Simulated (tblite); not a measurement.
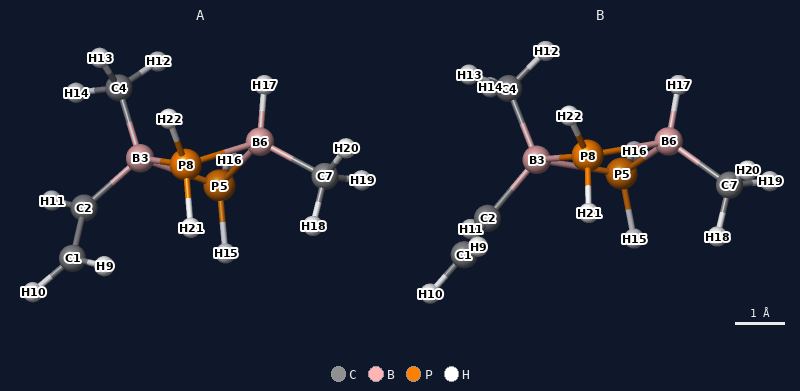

Two geometries of C4H14B2P2, drawn at one scale. One is the start of a relaxation, the other its converged end. A ball-and-stick model, seen from a free direction.

The calculation used tblite, GFN2-xTB geometry optimisation, gas phase. 

Q: Which of the two is the end point?

A: Structure B is the relaxed one. After 168 geometry steps the energy has fallen by 1.046 eV. The atom that moves furthest after the best rigid fit is H9 (0.78 Å). Largest moves by element: H 0.78 Å, P 0.29 Å, C 0.29 Å, B 0.18 Å. Near-neighbour distances that change, for instance: B3–P5 1.907 → 1.991 Å, B6–P8 1.887 → 1.970 Å, B3–P8 1.903 → 1.980 Å, P5–B6 1.906 → 1.970 Å. Among the angles between lasting bonds that change: H15–P5–H16 117.3° → 96.4°, H21–P8–H22 113.3° → 96.6°, B6–P8–H22 113.3° → 122.0°. Among other motions, torsion angles change about B3–C4 by about 35°, C2–B3 by about 30°.

Cost: the GFN2-xTB geometry optimisation behind this (22 atoms in its input) took 1.2 s of wall time on one thread of Arm Neoverse V2, with a peak memory of 0.18 GiB. The host was shared with other jobs, which can slow a run.
